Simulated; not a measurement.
# C$_{20}$H$_{11}$F: geometry relaxation (part 1 of 3)

C$_{20}$H$_{11}$F (slab, 32 atoms in the cell), computed with DFT PBE, scalar-relativistic, plane waves, PAW, PAW set soft_1, no spin polarisation.

The input holds or restrains some coordinates. Forces given for the steps count only the free coordinates. It belongs to a series of runs on one base structure; here: end point B relaxed.

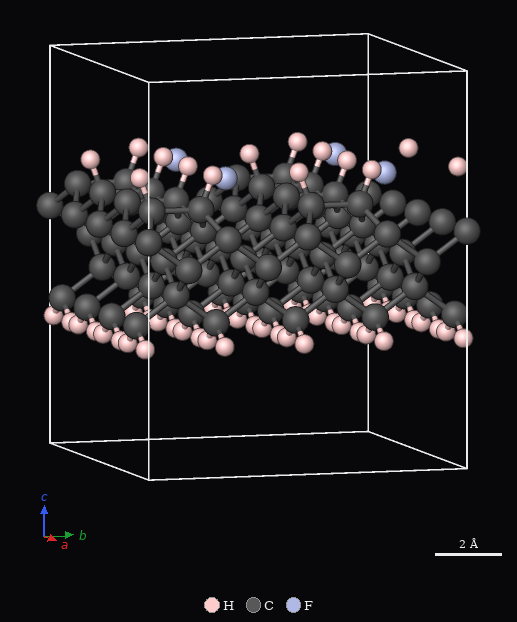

Fig. 1: The starting structure (ball-and-stick view of the 2 × 2 repeat of the cell, with the vacuum cut short, seen slightly off an axis). An atom can appear more than once, as a periodic image.

### Summary

```tsv
quantity	value
outcome	converged under the restraints of the input
electrons treated	98
free energy	−5986.1148 eV
Fermi energy	2.832 eV
gap on the k-point mesh	2.07 eV
final volume	436.78 Å³
largest force (length of the vector) at the end, held atoms and coordinates included	9.002 eV/Å
hardware	1 thread of Intel Xeon @ 2.50GHz (Skylake/Cascade Lake), 64 GiB of memory available, shared host
wall time	2 min
peak memory	0.71 GiB
```

Warnings of the run: the exchange-correlation potential is rough where the density is thin.

### The input
```yaml
crystal:
  lattice:
    - [5.048742, 0.0, 0.0]
    - [0.0, 5.048742, 0.0]
    - [0.0, 0.0, 17.135561]
  atoms:
    - { symbol: H, position: [0.42778688, 0.0, 0.05835817] }
    - { symbol: H, position: [0.07221316, 0.0, 0.05835817] }
    - { symbol: H, position: [0.92778692, 0.0, 0.05835817] }
    - { symbol: H, position: [0.5722132, 0.0, 0.05835817] }
    - { symbol: H, position: [0.42778688, 0.50000004, 0.05835817] }
    - { symbol: H, position: [0.07221316, 0.50000004, 0.05835817] }
    - { symbol: H, position: [0.92778692, 0.50000004, 0.05835817] }
    - { symbol: H, position: [0.5722132, 0.50000004, 0.05835817] }
    - { symbol: C, position: [0.25000002, 0.0, 0.0953981] }
    - { symbol: C, position: [0.75000006, 0.0, 0.0953981] }
    - { symbol: C, position: [0.25000002, 0.50000004, 0.0953981] }
    - { symbol: C, position: [0.75000006, 0.50000004, 0.0953981] }
    - { symbol: C, position: [0.25000002, 0.25000002, 0.14748277] }
    - { symbol: C, position: [0.75000006, 0.25000002, 0.14748277] }
    - { symbol: C, position: [0.25000002, 0.75000006, 0.14748277] }
    - { symbol: C, position: [0.75000006, 0.75000006, 0.14748277] }
    - { symbol: C, position: [0.0, 0.25000002, 0.19956744] }
    - { symbol: C, position: [0.50000004, 0.25000002, 0.19956744] }
    - { symbol: C, position: [0.0, 0.75000006, 0.19956744] }
    - { symbol: C, position: [0.50000004, 0.75000006, 0.19956744] }
    - { symbol: C, position: [0.0, 0.0, 0.25165211] }
    - { symbol: C, position: [0.50000004, 0.0, 0.25165211] }
    - { symbol: C, position: [0.0, 0.50000004, 0.25165211] }
    - { symbol: C, position: [0.50000004, 0.50000004, 0.25165211] }
    - { symbol: C, position: [0.25000002, 0.0969069, 0.29790096] }
    - { symbol: C, position: [0.75000006, 0.0969069, 0.29790096] }
    - { symbol: C, position: [0.25000002, 0.40309314, 0.29790096] }
    - { symbol: C, position: [0.75000006, 0.40309314, 0.29790096] }
    - { symbol: H, position: [0.75000006, 0.0208818, 0.3580601] }
    - { symbol: H, position: [0.25000002, 0.47911824, 0.3580601] }
    - { symbol: H, position: [0.75000006, 0.47911824, 0.3580601] }
    - { symbol: F, position: [1.41785999, 0.66341692, 0.33996907] }
basis:
  ecutwfc: 420.0
kpoints:
  mp_grid: { grid: [2, 2, 1] }
hamiltonian:
  xc: pbe
  pseudopotentials: { kind: paw, paw: { folder: soft_1 } }
scf:
  occupations: { method: gaussian, width: 0.02 }
  lower_state_search: "off"
relax:
  f_tol: 0.03
  max_steps: 60
  adjacent_minimum: "off"
  constraints: [{ sites: [0, 1, 2, 3, 4, 5, 6, 7, 8, 9, 10, 11, 12, 13, 14, 15] }]
output:
  write_density: true
  write_potential: true
  elf: true
  volumetric_format: npy
```

Launch command:
```bash
dft run input.yaml --threads 1 --pin off --max-ram 3072MiB --backend cpu --events-out ev --progress --plain --runs-dir out
```

### Output
```
Engine: dft, x86_64-unknown-linux-gnu
Pseudopotentials: kind: paw
Pseudopotential: H, paw, valence charge 1, recommended cutoff 420 eV (normal), [file]
Pseudopotential: C, paw, valence charge 4, recommended cutoff 420 eV (normal), [file]
Pseudopotential: F, paw, valence charge 7, recommended cutoff 420 eV (normal), [file]
Functional definition: PBE
  parameter kappa = 0.804
  parameter beta = 0.06672455060314922
  exchange = pbe_x(kappa = kappa, mu = beta*pi^2/3)
  correlation = pbe_c(beta = beta)
Crystal: 32 atoms, lattice volume = 436.782 Å³
Basis set: ecut = 420 eV, 8525 PW (Γ), exchange–correlation on 72×72×240 points (8 copies of the dense FFT grid, shifted against one another)
Bands: 81, of which v1, the nominal top of the filled ones, is band 49 counted from 1 (48 counted from 0)
Symmetry: 1 space group operations
Space group: P1 (ITA 1), of the structure as read, at distance tolerance 7.6e-5 Å
k-points: 4
Non-local potential: H, projectors of the file, l = 0: 2, l = 1: 1
Non-local potential: C, projectors of the file, l = 0: 2, l = 1: 2, l = 2: 1
Non-local potential: F, projectors of the file, l = 0: 2, l = 1: 2, l = 2: 1
PAW form: soft (Blöchl's): semilocal exchange-correlation on the pseudo side does not see the compensation charge
PAW one-centre angular grid: H, 110 points (default); XC on 64 Gauss nodes
PAW one-centre angular grid: C, 110 points (default); XC on 64 Gauss nodes
PAW one-centre angular grid: F, 110 points (default); XC on 64 Gauss nodes
Initial density: superposition of atomic densities (neutral atoms: chi_scale 0, normalization atom)
Initial wavefunctions: pseudopotential atomic-orbital guess
Functional: x = pbe(κ = 0.804, μ = 0.2195149727645171), c = pbe(β = 0.06672455060314922)
SCF iter   1: F=—  HF=-5989.704401 eV  |F-HF|=—  |Δ(HF+E_count)|=         —  Δρ=9.61e-2  dr2=3.72e1  ethr=3.10e-3  ⟨swp⟩=7.8  Hψ=1626  notcnv=0  defer=78
preconditioner: auto → Resta (q_TF=auto, 2.127 Å⁻¹)  ε∞=2.1  [insulator: Δε(μ)=1.106 eV  Ē_g=17.101 eV  σ=0.020 eV  W_gap=1.00  n_scr=74 (ndim 8)  ℏωp=17.6 eV  f_vac=0.545  D(μ)=0.00/eV (n_scr^D=0)  ε∞_Penn≈2.1  vacuum switching on, ρ_ref=2.1e-2 e/Å³]
SCF iter   2: F=—  HF=-5980.889699 eV  |F-HF|=—  |Δ(HF+E_count)|=    8.81e0  Δρ=7.44e-2  dr2=2.31e1  ethr=3.10e-3  ⟨swp⟩=4.2  Hψ=735  notcnv=0  defer=99
SCF iter   3: F=—  HF=-5982.302301 eV  |F-HF|=—  |Δ(HF+E_count)|=    1.41e0  Δρ=6.73e-2  dr2=1.95e1  ethr=3.10e-3  ⟨swp⟩=4.2  Hψ=755  notcnv=0  defer=99
SCF iter   4: F=—  HF=-5977.966437 eV  |F-HF|=—  |Δ(HF+E_count)|=    4.34e0  Δρ=3.33e-2  dr2=5.19e0  ethr=3.10e-3  ⟨swp⟩=3.2  Hψ=628  notcnv=0  defer=101
SCF iter   5: F=—  HF=-5977.100453 eV  |F-HF|=—  |Δ(HF+E_count)|=   8.66e-1  Δρ=1.31e-2  dr2=1.14e0  ethr=3.10e-3  ⟨swp⟩=3.0  Hψ=507  notcnv=0  defer=98
SCF iter   6: F=—  HF=-5977.114056 eV  |F-HF|=—  |Δ(HF+E_count)|=   1.36e-2  Δρ=8.92e-3  dr2=9.12e-1  ethr=1.17e-3  ⟨swp⟩=2.8  Hψ=401  notcnv=0  defer=103
SCF iter   7: F=—  HF=-5977.021822 eV  |F-HF|=—  |Δ(HF+E_count)|=   9.22e-2  Δρ=8.14e-3  dr2=4.78e-1  ethr=9.31e-4  ⟨swp⟩=3.0  Hψ=260  notcnv=0  defer=103
SCF iter   8: F=—  HF=-5976.987751 eV  |F-HF|=—  |Δ(HF+E_count)|=   3.41e-2  Δρ=3.41e-3  dr2=9.71e-2  ethr=4.88e-4  ⟨swp⟩=2.0  Hψ=384  notcnv=0  defer=103
SCF iter   9: F=—  HF=-5976.984524 eV  |F-HF|=—  |Δ(HF+E_count)|=   3.23e-3  Δρ=1.04e-3  dr2=9.25e-3  ethr=9.91e-5  ⟨swp⟩=2.0  Hψ=227  notcnv=0  defer=103
SCF iter  10: F=—  HF=-5976.984589 eV  |F-HF|=—  |Δ(HF+E_count)|=   6.56e-5  Δρ=1.30e-3  dr2=1.02e-2  ethr=9.44e-6  ⟨swp⟩=1.8  Hψ=259  notcnv=0  defer=103
SCF iter  11: F=—  HF=-5976.984391 eV  |F-HF|=—  |Δ(HF+E_count)|=   1.98e-4  Δρ=2.40e-4  dr2=3.53e-4  ethr=9.44e-6  ⟨swp⟩=1.0  Hψ=221  notcnv=0  defer=103
SCF iter  12: F=—  HF=-5976.984371 eV  |F-HF|=—  |Δ(HF+E_count)|=   2.06e-5  Δρ=1.02e-4  dr2=2.80e-5  ethr=3.60e-7  ⟨swp⟩=2.0  Hψ=376  notcnv=0  defer=103
SCF iter  13: F=-5976.984366 eV  HF=-5976.984371 eV  |F-HF|=5.06e-6  |Δ(HF+E_count)|=   2.15e-7  Δρ=3.91e-5  dr2=7.10e-6  ethr=2.30e-8  ⟨swp⟩=11.0  Hψ=2273  notcnv=0
SCF 1 converged in 13 iterations: F = -5976.984366 eV  dr2 = 7.10e-6
  greatest PAW one-centre occupation: 0.945 electrons in one spin orbital (limit 2), on the F atom at site 31 (counted from 0), in its partial waves of l = 0
relax step   1: F+E_penalty+E_count = -5976.98436567 eV  Δ(F+E_penalty+E_count) = +0.000e0 eV  max|allowed force component| = 9.710e0 eV/Å  Δτ_max = 0.0000 Å  (13 SCF iters, dr2 threshold 2.25e-5 eV, accepted)
Initial density: handed on by an earlier stage of this run
Initial wavefunctions: those handed on with the density
iter 1 solved again at ethr=1.36e-3 eV; its pass at ethr=3.10e-3 eV (dr2=1.33e0 eV) is discarded
SCF iter   1: F=—  HF=-5980.494921 eV  |F-HF|=—  |Δ(HF+E_count)|=         —  Δρ=1.69e-2  dr2=1.33e0  ethr=1.36e-3  ⟨swp⟩=1.0  Hψ=1378  notcnv=0  defer=98
preconditioner: auto → Resta (q_TF=auto, 2.127 Å⁻¹)  ε∞=2.3  [insulator: Δε(μ)=0.251 eV  Ē_g=15.587 eV  σ=0.020 eV  W_gap=1.00  n_scr=74 (ndim 8)  ℏωp=17.6 eV  f_vac=0.579  D(μ)=0.00/eV (n_scr^D=0)  ε∞_Penn≈2.3  vacuum switching on, ρ_ref=1.8e-2 e/Å³]
SCF iter   2: F=—  HF=-5980.643818 eV  |F-HF|=—  |Δ(HF+E_count)|=   1.49e-1  Δρ=2.90e-2  dr2=7.06e0  ethr=1.36e-3  ⟨swp⟩=2.8  Hψ=447  notcnv=0  defer=98  recentre
preconditioner: auto → LDOS  [insulator: Δε(μ)=0.047 eV  Ē_g=15.599 eV  σ=0.020 eV  W_gap=0.91  n_scr=74 (ndim 8)  ℏωp=17.6 eV  f_vac=0.579  D(μ)=6.99/eV (n_scr^D=36)  ε∞_Penn≈2.3  β→1.0]
SCF iter   3: F=—  HF=-5980.343879 eV  |F-HF|=—  |Δ(HF+E_count)|=   3.00e-1  Δρ=1.12e-2  dr2=6.46e-1  ethr=1.36e-3  ⟨swp⟩=2.8  Hψ=597  notcnv=0  defer=101
SCF iter   4: F=—  HF=-5980.246862 eV  |F-HF|=—  |Δ(HF+E_count)|=   9.70e-2  Δρ=1.79e-3  dr2=4.81e-2  ethr=6.59e-4  ⟨swp⟩=2.0  Hψ=310  notcnv=0  defer=104
SCF iter   5: F=—  HF=-5980.245474 eV  |F-HF|=—  |Δ(HF+E_count)|=   1.39e-3  Δρ=1.21e-3  dr2=1.41e-2  ethr=4.91e-5  ⟨swp⟩=2.8  Hψ=399  notcnv=0  defer=104
SCF iter   6: F=—  HF=-5980.244841 eV  |F-HF|=—  |Δ(HF+E_count)|=   6.33e-4  Δρ=7.18e-4  dr2=6.30e-3  ethr=1.44e-5  ⟨swp⟩=2.5  Hψ=267  notcnv=0  defer=104
SCF iter   7: F=—  HF=-5980.245152 eV  |F-HF|=—  |Δ(HF+E_count)|=   3.11e-4  Δρ=2.18e-4  dr2=2.36e-4  ethr=6.43e-6  ⟨swp⟩=2.5  Hψ=291  notcnv=0  defer=104
SCF iter   8: F=—  HF=-5980.245192 eV  |F-HF|=—  |Δ(HF+E_count)|=   4.01e-5  Δρ=1.63e-4  dr2=1.94e-4  ethr=2.41e-7  ⟨swp⟩=2.0  Hψ=351  notcnv=0  defer=104
SCF iter   9: F=—  HF=-5980.245191 eV  |F-HF|=—  |Δ(HF+E_count)|=   1.09e-6  Δρ=1.17e-4  dr2=8.49e-5  ethr=1.02e-7  ⟨swp⟩=10.8  Hψ=2412  notcnv=0
SCF iter  10: F=-5980.245172 eV  HF=-5980.245205 eV  |F-HF|=3.34e-5  |Δ(HF+E_count)|=   1.44e-5  Δρ=7.09e-5  dr2=4.49e-5  ethr=8.67e-8  ⟨swp⟩=11.0  Hψ=2592  notcnv=0
SCF 2 converged in 10 iterations: F = -5980.245172 eV  dr2 = 4.49e-5
[...]
  greatest PAW one-centre occupation: 0.940 electrons in one spin orbital (limit 2), on the F atom at site 31 (counted from 0), in its partial waves of l = 0
relax step   2: F+E_penalty+E_count = -5980.24517160 eV  Δ(F+E_penalty+E_count) = -3.261e0 eV  max|allowed force component| = 6.472e0 eV/Å  Δτ_max = 0.1947 Å  (10 SCF iters, dr2 threshold 1.00e-4 eV, accepted)
preconditioner: auto → Resta (q_TF=auto, 2.127 Å⁻¹)  ε∞=2.3  [insulator: Δε(μ)=0.219 eV  Ē_g=15.586 eV  σ=0.020 eV  W_gap=1.00  n_scr=74 (ndim 8)  ℏωp=17.6 eV  f_vac=0.579  D(μ)=0.00/eV (n_scr^D=0)  ε∞_Penn≈2.3  vacuum switching on, ρ_ref=1.8e-2 e/Å³]
preconditioner: auto → LDOS  [insulator: Δε(μ)=0.034 eV  Ē_g=15.599 eV  σ=0.020 eV  W_gap=0.77  n_scr=74 (ndim 8)  ℏωp=17.6 eV  f_vac=0.579  D(μ)=13.89/eV (n_scr^D=92)  ε∞_Penn≈2.3  β→1.0]
  greatest PAW one-centre occupation: 0.936 electrons in one spin orbital (limit 2), on the F atom at site 31 (counted from 0), in its partial waves of l = 0
relax step   3: F+E_penalty+E_count = -5981.89851370 eV  Δ(F+E_penalty+E_count) = -1.653e0 eV  max|allowed force component| = 3.941e0 eV/Å  Δτ_max = 0.1949 Å  (7 SCF iters, dr2 threshold 1.00e-4 eV, accepted)
preconditioner: auto → Resta (q_TF=auto, 2.127 Å⁻¹)  ε∞=2.3  [insulator: Δε(μ)=0.266 eV  Ē_g=15.611 eV  σ=0.020 eV  W_gap=1.00  n_scr=74 (ndim 8)  ℏωp=17.6 eV  f_vac=0.578  D(μ)=0.00/eV (n_scr^D=0)  ε∞_Penn≈2.3  vacuum switching on, ρ_ref=1.8e-2 e/Å³]
  greatest PAW one-centre occupation: 0.934 electrons in one spin orbital (limit 2), on the F atom at site 31 (counted from 0), in its partial waves of l = 0
relax step   4: F+E_penalty+E_count = -5982.74179498 eV  Δ(F+E_penalty+E_count) = -8.433e-1 eV  max|allowed force component| = 2.610e0 eV/Å  Δτ_max = 0.1949 Å  (6 SCF iters, dr2 threshold 1.00e-4 eV, accepted)
preconditioner: auto → Resta (q_TF=auto, 2.127 Å⁻¹)  ε∞=2.3  [insulator: Δε(μ)=0.500 eV  Ē_g=15.636 eV  σ=0.020 eV  W_gap=1.00  n_scr=74 (ndim 8)  ℏωp=17.6 eV  f_vac=0.576  D(μ)=0.00/eV (n_scr^D=0)  ε∞_Penn≈2.3  vacuum switching on, ρ_ref=1.8e-2 e/Å³]
  greatest PAW one-centre occupation: 0.933 electrons in one spin orbital (limit 2), on the F atom at site 31 (counted from 0), in its partial waves of l = 0
relax step   5: F+E_penalty+E_count = -5983.31750068 eV  Δ(F+E_penalty+E_count) = -5.757e-1 eV  max|allowed force component| = 2.113e0 eV/Å  Δτ_max = 0.1950 Å  (6 SCF iters, dr2 threshold 1.00e-4 eV, accepted)
preconditioner: auto → Resta (q_TF=auto, 2.127 Å⁻¹)  ε∞=2.3  [insulator: Δε(μ)=0.889 eV  Ē_g=15.659 eV  σ=0.020 eV  W_gap=1.00  n_scr=74 (ndim 8)  ℏωp=17.6 eV  f_vac=0.574  D(μ)=0.00/eV (n_scr^D=0)  ε∞_Penn≈2.3  vacuum switching on, ρ_ref=1.8e-2 e/Å³]
relax step   6: F+E_penalty+E_count = -5983.86327219 eV  Δ(F+E_penalty+E_count) = -5.458e-1 eV  max|allowed force component| = 2.106e0 eV/Å  Δτ_max = 0.1951 Å  (6 SCF iters, dr2 threshold 1.00e-4 eV, accepted)
preconditioner: auto → Resta (q_TF=auto, 2.127 Å⁻¹)  ε∞=2.3  [insulator: Δε(μ)=1.394 eV  Ē_g=15.674 eV  σ=0.020 eV  W_gap=1.00  n_scr=74 (ndim 8)  ℏωp=17.6 eV  f_vac=0.573  D(μ)=0.00/eV (n_scr^D=0)  ε∞_Penn≈2.3  vacuum switching on, ρ_ref=1.8e-2 e/Å³]
  Residual-converged pass: ⟨swp⟩=1.0  Hψ=340  notcnv=0  max |occ|·‖R‖ = 7.0e-9 eV (tolerance 1.0e-8 eV)  dr2=2.45e-6  dr2_onsite=5.31e-8  max |Δocc| = 0.0e0
relax step   7: F+E_penalty+E_count = -5984.42183809 eV  Δ(F+E_penalty+E_count) = -5.586e-1 eV  max|allowed force component| = 2.222e0 eV/Å  Δτ_max = 0.1902 Å  (6 SCF iters, dr2 threshold 1.00e-4 eV, accepted)
preconditioner: auto → Resta (q_TF=auto, 2.127 Å⁻¹)  ε∞=2.3  [insulator: Δε(μ)=2.082 eV  Ē_g=15.700 eV  σ=0.020 eV  W_gap=1.00  n_scr=74 (ndim 8)  ℏωp=17.6 eV  f_vac=0.572  D(μ)=0.00/eV (n_scr^D=0)  ε∞_Penn≈2.3  vacuum switching on, ρ_ref=1.8e-2 e/Å³]
  Residual-converged pass: ⟨swp⟩=1.2  Hψ=341  notcnv=0  max |occ|·‖R‖ = 7.1e-9 eV (tolerance 1.0e-8 eV)  dr2=1.88e-6  dr2_onsite=4.77e-8  max |Δocc| = 0.0e0
  greatest PAW one-centre occupation: 0.932 electrons in one spin orbital (limit 2), on the F atom at site 31 (counted from 0), in its partial waves of l = 0
relax step   8: F+E_penalty+E_count = -5985.01089008 eV  Δ(F+E_penalty+E_count) = -5.891e-1 eV  max|allowed force component| = 2.223e0 eV/Å  Δτ_max = 0.1954 Å  (6 SCF iters, dr2 threshold 1.00e-4 eV, accepted)
preconditioner: auto → Resta (q_TF=auto, 2.127 Å⁻¹)  ε∞=2.2  [insulator: Δε(μ)=2.181 eV  Ē_g=15.772 eV  σ=0.020 eV  W_gap=1.00  n_scr=74 (ndim 8)  ℏωp=17.6 eV  f_vac=0.572  D(μ)=0.00/eV (n_scr^D=0)  ε∞_Penn≈2.2  vacuum switching on, ρ_ref=1.8e-2 e/Å³]
  greatest PAW one-centre occupation: 0.931 electrons in one spin orbital (limit 2), on the F atom at site 31 (counted from 0), in its partial waves of l = 0
relax step   9: F+E_penalty+E_count = -5985.63846505 eV  Δ(F+E_penalty+E_count) = -6.276e-1 eV  max|allowed force component| = 1.777e0 eV/Å  Δτ_max = 0.1932 Å  (6 SCF iters, dr2 threshold 1.00e-4 eV, accepted)
preconditioner: auto → Resta (q_TF=auto, 2.127 Å⁻¹)  ε∞=2.2  [insulator: Δε(μ)=2.100 eV  Ē_g=15.847 eV  σ=0.020 eV  W_gap=1.00  n_scr=74 (ndim 8)  ℏωp=17.6 eV  f_vac=0.573  D(μ)=0.00/eV (n_scr^D=0)  ε∞_Penn≈2.2  vacuum switching on, ρ_ref=1.8e-2 e/Å³]
relax step  10: F+E_penalty+E_count = -5985.94071853 eV  Δ(F+E_penalty+E_count) = -3.023e-1 eV  max|allowed force component| = 8.535e-1 eV/Å  Δτ_max = 0.1948 Å  (6 SCF iters, dr2 threshold 1.00e-4 eV, accepted)
preconditioner: auto → Resta (q_TF=auto, 2.127 Å⁻¹)  ε∞=2.2  [insulator: Δε(μ)=2.039 eV  Ē_g=15.802 eV  σ=0.020 eV  W_gap=1.00  n_scr=74 (ndim 8)  ℏωp=17.6 eV  f_vac=0.572  D(μ)=0.00/eV (n_scr^D=0)  ε∞_Penn≈2.2  vacuum switching on, ρ_ref=1.8e-2 e/Å³]
  greatest PAW one-centre occupation: 0.930 electrons in one spin orbital (limit 2), on the F atom at site 31 (counted from 0), in its partial waves of l = 0
relax step  11: F+E_penalty+E_count = -5986.06963759 eV  Δ(F+E_penalty+E_count) = -1.289e-1 eV  max|allowed force component| = 5.724e-1 eV/Å  Δτ_max = 0.2000 Å  (5 SCF iters, dr2 threshold 1.00e-4 eV, accepted)
preconditioner: auto → Resta (q_TF=auto, 2.127 Å⁻¹)  ε∞=2.2  [insulator: Δε(μ)=2.049 eV  Ē_g=15.782 eV  σ=0.020 eV  W_gap=1.00  n_scr=74 (ndim 8)  ℏωp=17.6 eV  f_vac=0.572  D(μ)=0.00/eV (n_scr^D=0)  ε∞_Penn≈2.2  vacuum switching on, ρ_ref=1.8e-2 e/Å³]
```
